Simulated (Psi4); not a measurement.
**Energy and gradient calculation, with input and output: BPH$_{6}$**

System: BPH$_{6}$.
Method: TPSSh/def2-SVPD, RKS (Psi4 1.11).

A bond length was changed on purpose from its optimised value.

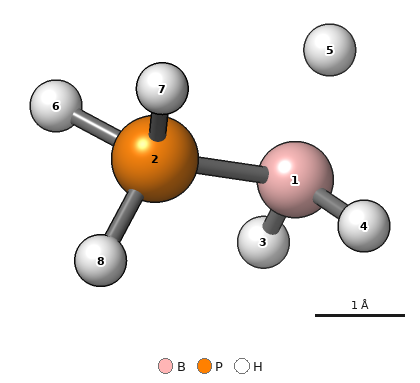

The structure as given in the input (ball-and-stick view, seen at a tilt; atoms are numbered from 1 in the order of the input). Sticks are drawn by distance; a stretched bond gets none, so the picture shows separate pieces. Bond lengths as drawn: B–H 1.21 Å, B–P 1.91 Å and H–P 1.41 Å.

Input file (input.json)
```
{
 "schema_name": "qcschema_input",
 "schema_version": 1,
 "molecule": {
  "schema_name": "qcschema_molecule",
  "schema_version": 2,
  "symbols": ["B", "P", "H", "H", "H", "H", "H", "H"],
  "geometry": [-1.3346701, -0.15286751, -1.50277069, 0.53615877, -0.92538754, 1.48620913, -3.48385562, 0.06615175, -0.75840757, -0.97883467, -1.9620913, -2.85203514, -0.1048798, 2.37009451, -2.47535225, 0.5076239, 0.84585275, 3.47250026, 3.1613663, -1.30087613, 1.25830816, -0.11522983, -3.12427286, 2.83717433],
  "molecular_charge": 0,
  "molecular_multiplicity": 1,
  "fix_symmetry": "c1"
 },
 "driver": "gradient",
 "model": {
  "method": "tpssh",
  "basis": "def2-SVPD"
 },
 "keywords": {
  "puream": true,
  "e_convergence": 1e-09,
  "d_convergence": 1e-08,
  "scf_type": "pk",
  "dft_radial_points": 99,
  "dft_spherical_points": 590,
  "scf_properties": ["QUADRUPOLE", "WIBERG_LOWDIN_INDICES", "LOWDIN_CHARGES"]
 }
}
```

Launch command:
```bash
psi4 --qcschema input.json -n 1 --memory 1600MB
```

Log
```
Psi4 1.11 release

gradient() will perform analytic gradient computation.

   => Loading Basis Set <=

    Name: DEF2-SVPD
    Role: ORBITAL
    Keyword: BASIS

         ---------------------------------------------------------
                                   SCF
                              RKS Reference
                        1 Threads,   1525 MiB Core
         ---------------------------------------------------------

  ==> Geometry <==

    Molecular point group: c1
    Full point group: C1

    Geometry (in Bohr), charge = 0, multiplicity = 1:

       Center              X                  Y                   Z               Mass
    ------------   -----------------  -----------------  -----------------  -----------------
         B           -1.353227674644     0.544095333954    -2.147842542910    11.009305360000
         P            0.517601195356    -0.228424696046     0.841137277090    30.973761998420
         H           -3.502413194644     0.763114593954    -1.403479422910     1.007825032230
         H           -0.997392244644    -1.265128456046    -3.497106992910     1.007825032230
         H           -0.123437374644     3.067057353954    -3.120424102910     1.007825032230
         H            0.489066325356     1.542815593954     2.827428407090     1.007825032230
         H            3.142808725356    -0.603913286046     0.613236307090     1.007825032230
         H           -0.133787404644    -2.427310016046     2.192102477090     1.007825032230

  Running in c1 symmetry.

  Rotational constants: A =      1.72315  B =      0.35776  C =      0.35075 [cm^-1]
  Rotational constants: A =  51658.81688  B =  10725.37473  C =  10515.09300 [MHz]
  Nuclear repulsion =   58.646858912479637

  Charge       = 0
  Multiplicity = 1
  Electrons    = 26
  Nalpha       = 13
  Nbeta        = 13

  ==> Algorithm <==

  SCF Algorithm Type is PK.
  DIIS enabled.
  MOM disabled.
  Fractional occupation disabled.
  Guess Type is SAD.
  Energy threshold   = 1.00e-09
  Density threshold  = 1.00e-08
  Integral threshold = 1.00e-12

  ==> Primary Basis <==

  Basis Set: DEF2-SVPD
    Blend: DEF2-SVPD
    Number of shells: 42
    Number of basis functions: 92
    Number of Cartesian functions: 96
    Spherical Harmonics?: true
    Max angular momentum: 2

  ==> DFT Potential <==

   => LibXC <=

    Version 7.1.2

   => Composite Functional: TPSSH <=

    TPSSh Hyb-GGA Exchange-Correlation Functional

    Deriv               =              1
    GGA                 =           TRUE
    Meta                =           TRUE

    Exchange Hybrid     =           TRUE
    MP2 Hybrid          =          FALSE

   => Exchange Functionals <=

    0.9000   Tao, Perdew, Staroverov & Scuseria

   => Exact (HF) Exchange <=

    0.1000               HF

   => Correlation Functionals <=

    1.0000   Tao, Perdew, Staroverov & Scuseria

   => LibXC Density Thresholds  <==

    XC_HYB_MGGA_XC_TPSSH:  1.00E-15

   => Molecular Quadrature <=

    Radial Scheme          =       TREUTLER
    Pruning Scheme         =           NONE
    Nuclear Scheme         =       TREUTLER

    Blocking Scheme        =         OCTREE
    BS radius alpha        =              1
    Pruning alpha          =              1
    Radial Points          =             99
    Spherical Points       =            590
    Total Points           =         447683
    Total Blocks           =           3224
    Max Points             =            256
    Max Functions          =             92
    Weights Tolerance      =       1.00E-15

  ==> Integral Setup <==

  Using in-core PK algorithm.
   Calculation information:
      Number of atoms:                   8
      Number of AO shells:              42
      Number of primitives:             70
      Number of atomic orbitals:        96
      Number of basis functions:        92

      Integral cutoff                 1.00e-12
      Number of threads:                 1

  Performing in-core PK
  Using 18305562 doubles for integral storage.
  We computed 406761 shell quartets total.
  Whereas there are 408156 unique shell quartets.

  ==> DiskJK: Disk-Based J/K Matrices <==

    J tasked:                  Yes
    K tasked:                  Yes
    wK tasked:                  No
    Memory [MiB]:              546
    Schwarz Cutoff:          1E-12

  Cached 20.0% of DFT collocation blocks in 0.547 [GiB].

  Minimum eigenvalue in the overlap matrix is 3.2913430663E-04.
  Reciprocal condition number of the overlap matrix is 4.0256134202E-05.
    Using symmetric orthogonalization.

  ==> Pre-Iterations <==

  SCF Guess: Superposition of Atomic Densities via on-the-fly atomic UHF (no occupation information).

   -------------------------
    Irrep   Nso     Nmo
   -------------------------
     A         92      92
   -------------------------
    Total      92      92
   -------------------------

  ==> Iterations <==

                        Total Energy        Delta E     RMS |[F,P]|

   @RKS iter SAD:  -369.27370141442287   -3.69274e+02   0.00000e+00
   @RKS iter   1:  -369.49740509774188   -2.23704e-01   5.12313e-03 ADIIS/DIIS
   @RKS iter   2:  -369.41851241719297    7.88927e-02   5.76895e-03 ADIIS/DIIS
   @RKS iter   3:  -369.66775854274016   -2.49246e-01   3.78634e-04 ADIIS/DIIS
   @RKS iter   4:  -369.66864593631135   -8.87394e-04   1.16668e-04 ADIIS/DIIS
   @RKS iter   5:  -369.66873380563055   -8.78693e-05   2.29103e-05 DIIS
   @RKS iter   6:  -369.66873715380837   -3.34818e-06   6.86225e-06 DIIS
   @RKS iter   7:  -369.66873750072011   -3.46912e-07   9.07635e-07 DIIS
   @RKS iter   8:  -369.66873750637683   -5.65672e-09   2.82445e-07 DIIS
   @RKS iter   9:  -369.66873750683726   -4.60432e-10   5.14613e-08 DIIS
   @RKS iter  10:  -369.66873750685681   -1.95541e-11   6.34604e-09 DIIS
  Energy and wave function converged.

  ==> Post-Iterations <==

   Electrons on quadrature grid:
      Ntotal   =   26.0000003016 ; deviation = 3.016e-07

    Orbital Energies [Eh]
    ---------------------

    Doubly Occupied:

       1A    -76.989801     2A     -6.675977     3A     -6.553645
       4A     -4.708355     5A     -4.708336     6A     -4.704566
       7A     -0.689474     8A     -0.484323     9A     -0.431940
      10A     -0.431483    11A     -0.313857    12A     -0.301999
      13A     -0.263951

    Virtual:

      14A     -0.006238    15A     -0.000845    16A      0.001860
      17A      0.021932    18A      0.055292    19A      0.072618
      20A      0.080041    21A      0.109992    22A      0.115917
      23A      0.117103    24A      0.145603    25A      0.148690
      26A      0.157852    27A      0.159934    28A      0.182711
      29A      0.219460    30A      0.259268    31A      0.260265
      32A      0.266391    33A      0.269012    34A      0.270819
      35A      0.287318    36A      0.306476    37A      0.311807
      38A      0.318246    39A      0.335310    40A      0.349281
      41A      0.352501    42A      0.354875    43A      0.393628
      44A      0.402122    45A      0.420236    46A      0.435192
      47A      0.458609    48A      0.485464    49A      0.488820
      50A      0.493465    51A      0.503005    52A      0.598725
      53A      0.635938    54A      0.649848    55A      0.683526
      56A      0.694521    57A      0.702611    58A      0.780392
      59A      0.784369    60A      0.790049    61A      0.883379
      62A      0.917705    63A      0.945081    64A      1.010520
      65A      1.016867    66A      1.068889    67A      1.095587
      68A      1.115669    69A      1.156202    70A      1.260357
      71A      1.276864    72A      1.352109    73A      1.548882
      74A      1.596029    75A      1.656419    76A      1.666397
      77A      1.673283    78A      1.707367    79A      1.802731
      80A      1.806587    81A      1.832302    82A      1.899618
      83A      1.958722    84A      1.963293    85A      2.131273
      86A      2.160361    87A      2.191729    88A      2.259016
      89A      2.305736    90A      2.356408    91A      2.656055
      92A      2.675159

    Final Occupation by Irrep:
              A
    DOCC [    13 ]
    NA   [    13 ]
    NB   [    13 ]

  @RKS Final Energy:  -369.66873750685681

   => Energetics <=

    Nuclear Repulsion Energy =             58.6468589124796367
    One-Electron Energy =                -623.9464255460208051
    Two-Electron Energy =                 222.2533895732035774
    DFT Exchange-Correlation Energy =     -26.6225604465192234
    Empirical Dispersion Energy =           0.0000000000000000
    VV10 Nonlocal Energy =                  0.0000000000000000
    Total Energy =                       -369.6687375068568713

Computation Completed

Properties will be evaluated at   0.000000,   0.000000,   0.000000 [a0]

Properties computed using the SCF density matrix

 Multipole Moments:

 ------------------------------------------------------------------------------------
     Multipole            Electronic (a.u.)      Nuclear  (a.u.)        Total (a.u.)
 ------------------------------------------------------------------------------------

 L = 1.  Multiply by 2.5417464519 to convert [e a0] to [Debye]
 Dipole X            :          0.8602049           -0.1272756            0.7329293
 Dipole Y            :         -0.9203233            0.3707420           -0.5495813
 Dipole Z            :          1.9207168           -0.5103969            1.4103199
 Magnitude           :                                                    1.6817334

 L = 2.  Multiply by 1.3450342976 to convert [e a0^2] to [Debye ang]
 Quadrupole XX       :        -54.6216078           36.5860485          -18.0355592
 Quadrupole XY       :          8.3489772           -8.0631219            0.2858554
 Quadrupole XZ       :        -33.8381690           32.8687427           -0.9694263
 Quadrupole YY       :        -40.7587634           22.4894261          -18.2693372
 Quadrupole YZ       :         17.4009741          -16.2715024            1.1294717
 Quadrupole ZZ       :        -90.5041383           70.7910986          -19.7130398
 Traceless XX        :          7.3398954           -6.7028092            0.6370862
 Traceless YY        :         21.2027398          -20.7994316            0.4033082
 Traceless ZZ        :        -28.5426352           27.5022408           -1.0403944

 ------------------------------------------------------------------------------------
  Lowdin Charges: (a.u.)
   Center  Symbol    Alpha    Beta     Spin     Total
       1     B     2.66633  2.66633  0.00000 -0.33267
       2     P     7.08584  7.08584  0.00000  0.82832
       3     H     0.55565  0.55565  0.00000 -0.11130
       4     H     0.55567  0.55567  0.00000 -0.11133
       5     H     0.50066  0.50066  0.00000 -0.00132
       6     H     0.54506  0.54506  0.00000 -0.09013
       7     H     0.54505  0.54505  0.00000 -0.09009
       8     H     0.54574  0.54574  0.00000 -0.09149

  Total alpha = 13.00000, Total beta = 13.00000, Total charge = -0.00000

  Wiberg Bond Indices using Orthogonal Lowdin Orbitals:

  Irrep: 1 Size: 8 x 8

                 1                   2                   3                   4                   5

    1     0.00000000000000     1.19109512117226     0.92133483736220     0.92145263918016     0.79186398788874
    2     1.19109512117226     0.00000000000000     0.21975238539807     0.21962194016780     0.18284962509022
    3     0.92133483736220     0.21975238539807     0.00000000000000     0.16132451597302     0.11128989682813
    4     0.92145263918016     0.21962194016780     0.16132451597302     0.00000000000000     0.11130312514600
    5     0.79186398788874     0.18284962509022     0.11128989682813     0.11130312514600     0.00000000000000
    6     0.13106045026295     1.00619823310623     0.00827446155596     0.01579722915838     0.00554058117796
    7     0.13101535232308     1.00618565712756     0.01580694192587     0.00825525415552     0.00553706325261
    8     0.13101029627174     1.00662633569889     0.00805059665188     0.00804500464682     0.01588241780577

                 6                   7                   8

    1     0.13106045026295     0.13101535232308     0.13101029627174
    2     1.00619823310623     1.00618565712756     1.00662633569889
    3     0.00827446155596     0.01580694192587     0.00805059665188
    4     0.01579722915838     0.00825525415552     0.00804500464682
    5     0.00554058117796     0.00553706325261     0.01588241780577
    6     0.00000000000000     0.12802502266923     0.12747388823425
    7     0.12802502266923     0.00000000000000     0.12747519258613
    8     0.12747388823425     0.12747519258613     0.00000000000000

  Atomic Valences:

 #  #
 Irrep: 1
      1:    4.218832684461122
      2:    4.832329297761033
      3:    1.445833635695130
      4:    1.445799708427721
      5:    1.224266697189445
      6:    1.422369866164962
      7:    1.422300484040000
      8:    1.424563731895484

	total time  =         74 seconds =       1.23 minutes

         ------------------------------------------------------------
                                   SCF GRAD
         ------------------------------------------------------------

  ==> Geometry <==

    Molecular point group: c1
    Full point group: C1

    Geometry (in Bohr), charge = 0, multiplicity = 1:

       Center              X                  Y                   Z               Mass
    ------------   -----------------  -----------------  -----------------  -----------------
         B           -1.353227674644     0.544095333954    -2.147842542910    11.009305360000
         P            0.517601195356    -0.228424696046     0.841137277090    30.973761998420
         H           -3.502413194644     0.763114593954    -1.403479422910     1.007825032230
         H           -0.997392244644    -1.265128456046    -3.497106992910     1.007825032230
         H           -0.123437374644     3.067057353954    -3.120424102910     1.007825032230
         H            0.489066325356     1.542815593954     2.827428407090     1.007825032230
         H            3.142808725356    -0.603913286046     0.613236307090     1.007825032230
         H           -0.133787404644    -2.427310016046     2.192102477090     1.007825032230

  Nuclear repulsion =   58.646858912479637

  ==> Basis Set <==

  Basis Set: DEF2-SVPD
    Blend: DEF2-SVPD
    Number of shells: 42
    Number of basis functions: 92
    Number of Cartesian functions: 96
    Spherical Harmonics?: true
    Max angular momentum: 2

  ==> DirectJKGrad: Integral-Direct SCF Gradients <==

    Gradient:                    1
    J tasked:                  Yes
    K tasked:                  Yes
    wK tasked:                  No
    Integrals threads:           1
    Schwarz Cutoff:          1E-12

  ==> DFT Potential <==

   => LibXC <=

    Version 7.1.2

   => Composite Functional: TPSSH <=

    TPSSh Hyb-GGA Exchange-Correlation Functional

    Deriv               =              1
    GGA                 =           TRUE
    Meta                =           TRUE

    Exchange Hybrid     =           TRUE
    MP2 Hybrid          =          FALSE

   => Exchange Functionals <=

    0.9000   Tao, Perdew, Staroverov & Scuseria

   => Exact (HF) Exchange <=

    0.1000               HF

   => Correlation Functionals <=

    1.0000   Tao, Perdew, Staroverov & Scuseria

   => LibXC Density Thresholds  <==

    XC_HYB_MGGA_XC_TPSSH:  1.00E-15

   => Molecular Quadrature <=

    Radial Scheme          =       TREUTLER
    Pruning Scheme         =           NONE
    Nuclear Scheme         =       TREUTLER

    Blocking Scheme        =         OCTREE
    BS radius alpha        =              1
    Pruning alpha          =              1
    Radial Points          =             99
    Spherical Points       =            590
    Total Points           =         447683
    Total Blocks           =           3224
    Max Points             =            256
    Max Functions          =             92
    Weights Tolerance      =       1.00E-15

  -Total Gradient:
     Atom            X                  Y                   Z
    ------   -----------------  -----------------  -----------------
       1       -0.020559957352    -0.048237816157     0.022099313905
       2       -0.005901282890    -0.004388534057    -0.002746196466
       3        0.001743142898    -0.003837014484     0.001341018963
       4       -0.001434719074    -0.001252095417     0.003994122199
       5        0.026032693469     0.055815336688    -0.022925132965
       6        0.000507929908    -0.001428650330    -0.001450162132
       7       -0.001889652266     0.000540748210     0.000594225473
       8        0.001500694058     0.002787204045    -0.000907768656

	total time  =         15 seconds =       0.25 minutes

    Psi4 run time: 0:01:29.16
```

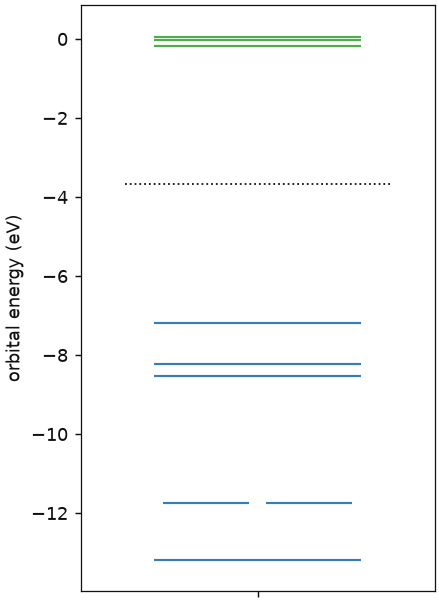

Orbital energies near the frontier; the dotted line parts filled from empty levels, and levels within 0.02 eV of each other stand side by side. Highest filled −7.18 eV, lowest empty −0.17 eV, 7.01 eV apart.

Results in brief

| quantity | value |
| --- | --- |
| outcome | converged |
| total energy | −369.668738 hartree |
| basis functions | 92 |
| largest force | 3.379 eV/Å |
| HOMO | −7.18 eV |
| LUMO | −0.17 eV |
| dipole moment | 4.27 D |
| hardware | 1 thread of Intel Xeon @ 2.50GHz (Skylake/Cascade Lake), 12 GiB of memory available, shared host |
| wall time | 91 s |
| peak memory | 0.93 GiB |
